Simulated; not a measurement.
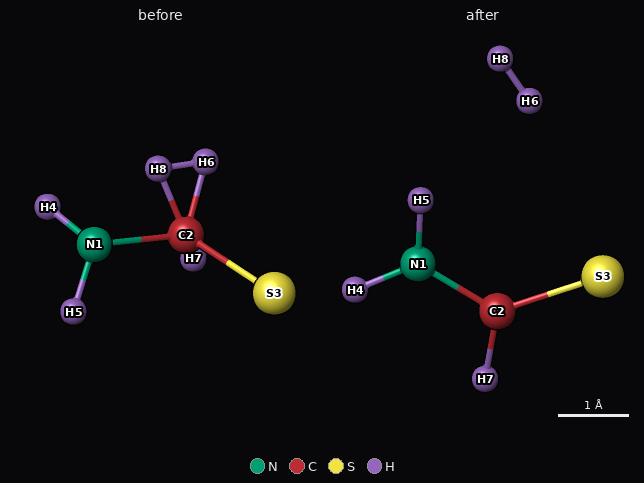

The structure of CH$_{5}$NS before (left) and after (right) a relaxation, at one scale.

A ball-and-stick model, seen at a tilt.

Level of theory: RKS PBE-D4/def2-SVP. Set-up: force threshold 0.03 eV/Å; at most 250 steps.

Summarise the run.

Answer. H8 moves most after the best rigid fit: 1.98 Å. By element the largest moves are H 1.98 Å, C 1.15 Å, S 0.92 Å, N 0.73 Å. Some distances before and after: C2–H8 1.060 → 4.016 Å, C2–H6 1.092 → 3.399 Å, N1–H8 1.467 → 3.514 Å, C2–S3 1.810 → 1.651 Å. Bonds break: C2–H6 (1.09 → 3.40 Å), C2–H8 (1.06 → 4.02 Å). Among the angles between lasting bonds that change: S3–C2–H7 107.3° → 121.5°, N1–C2–S3 112.7° → 126.1°, C2–N1–H4 110.4° → 121.6°. The energy falls by 5.351 eV in 40 accepted moves (47 points after the start). Largest force component: 9.6 eV/Å at the start, 0.024 eV/Å at the end. The line search rejected the trial steps at points 10, 13, 24, 27, 31, 35, 44 of the run, counted from 0. The forces were under the threshold at step 42 (counted from 0), but the run went on from there.

Cost: the run behind this (8 atoms in its input) took 50 s of wall time on 2 threads of Arm Neoverse V1. Command: `dft run in.yaml --threads 2 --pin off --events-out ev --progress --plain --max-ram 4352MiB`. The host was shared, and the program was a development build.
